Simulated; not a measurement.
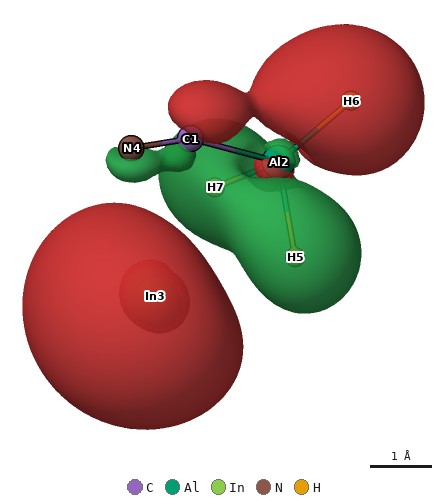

CH3AlInN. One frontier orbital at ±0.06 Å⁻³ᐟ² (green and red are the two phases), seen at an oblique angle.

Geometry: B3LYP-D3(BJ)/def2-SVP; core potentials replace the inner electrons of In.

Method: isolated molecule in a Gaussian basis; Kohn-Sham density functional theory, functional PBE0.

Input file:

```
crystal:
  periodic: [false, false, false]
  atoms:
    - {symbol: C, position_ang: [1.512730, 0.438985, 1.447985]}
    - {symbol: Al, position_ang: [-0.257199, 0.844521, 0.574903]}
    - {symbol: In, position_ang: [1.200212, -1.321670, -0.874238]}
    - {symbol: "N", position_ang: [2.545637, -0.075485, 1.628761]}
    - {symbol: H, position_ang: [0.351841, 0.938059, -0.969212]}
    - {symbol: H, position_ang: [-1.222332, 1.951534, 1.147229]}
    - {symbol: H, position_ang: [-0.734242, -0.743335, 0.451716]}
basis:
  gaussian:
    orbitals: def2-TZVPD
hamiltonian:
  xc: pbe0
output:
  forces: true
  orbitals: {seedname: orbitals}
```

Command:

```sh
dft run input.yaml --threads 1 --pin off --max-ram 2610MiB --events-out events.jsonl --progress --plain --runs-dir runs
```

Question: Which orbital is it: HOMO or LUMO?

Answer: The HOMO, at −8.01 eV. By Hirshfeld shares it lies mainly on In3 (about 50 %), Al2 (about 15 %), H6 (about 15 %), H5 (about 10 %) and H7 (about 10 %).

The run behind this (7 atoms in its input) took 27 s of wall time on one thread of Intel Xeon at 2.5 GHz (Skylake/Cascade Lake). The host was shared with other jobs. The program was a development build.
